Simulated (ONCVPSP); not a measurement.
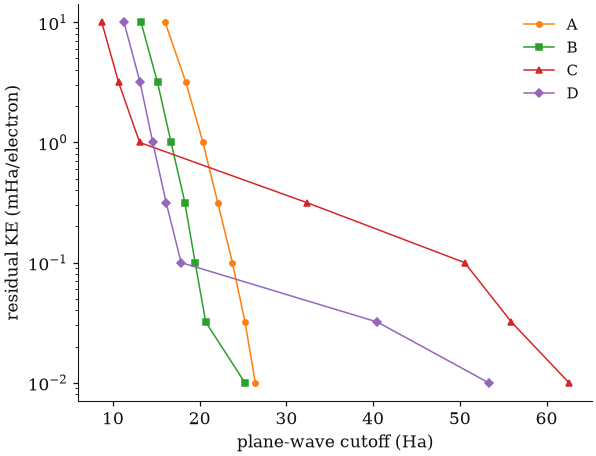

The residual kinetic energy of the 6s wave for 4 variants of one potential.

Base settings:

Input of ONCVPSP 4.0.1:

```
# ATOM AND REFERENCE CONFIGURATION
# atsym  z   nc   nv     iexc    psfile
  Lr 103.00   13    4  -116133      upf
#
#   n    l    f
    1    0    2.00
    2    0    2.00
    2    1    6.00
    3    0    2.00
    3    1    6.00
    3    2   10.00
    4    0    2.00
    4    1    6.00
    4    2   10.00
    4    3   14.00
    5    0    2.00
    5    1    6.00
    5    2   10.00
    5    3   14.00
    6    0    2.00
    6    1    6.00
    7    0    1.00
#
# PSEUDOPOTENTIAL AND OPTIMIZATION
# lmax
    3
#
#   l,   rc,      ep,       ncon, nbas, qcut
    0    1.80    0.00    4    8    5.30
    1    2.40    0.00    4    7    6.60
    2    2.45    0.31    5    9    3.70
    3    1.05    0.00    3    8   13.30
#
# LOCAL POTENTIAL
# lloc, lpopt,  rc(5),   dvloc0
    4    5    0.80    3.00
#
# VANDERBILT-KLEINMAN-BYLANDER PROJECTORs
# l, nproj, debl
    0    2    1.30
    1    2    0.80
    2    2    1.10
    3    2    1.10
#
# MODEL CORE CHARGE
# icmod, fcfact, rcfact
    3    4.00    1.10
#
# LOG DERIVATIVE ANALYSIS
# epsh1, epsh2, depsh
   -5.00    5.00    0.04
#
# OUTPUT GRID
# rlmax, drl
    6.00    0.01
#
# TEST CONFIGURATIONS
# ncnf
    4
# nvcnf
#   n    l    f
    5
    5    3   14.00
    6    0    2.00
    6    1    6.00
    7    0    2.00
    7    1    1.00
#
    4
    5    3   14.00
    6    0    2.00
    6    1    6.00
    7    0    2.00
#
    4
    5    3   14.00
    6    0    2.00
    6    1    6.00
    7    0    0.00
#
    6
    5    3   14.00
    6    0    2.00
    6    1    6.00
    7    0    1.00
    6    2    1.00
    7    1    1.00
#
```

Run as:
```bash
oncvpsp.x < Lr.dat > Lr.out
```

Functional and relativity: PBEsol, scalar-relativistic.

In the p channel the program set the typed energies aside and used -1.701, 0.050 Ha. In the d channel the program set the typed energies aside and used 0.050, 1.150 Ha.

The variants differ in the scale factor on all qcut: 0.95, 1.11, 1.24, 1.47. Which curve belongs to which value?

A: 1.47; B: 1.24; C: 0.95; D: 1.11.

Of the 5 potentials behind this page, the base run counted, 5 are unsound (ghost states, missed reference levels or an overlap that isn't positive definite).

Run times: 5 timed runs behind this took 5.8 to 6.5 s of wall time each (median 6 s), on one thread (processor not recorded).
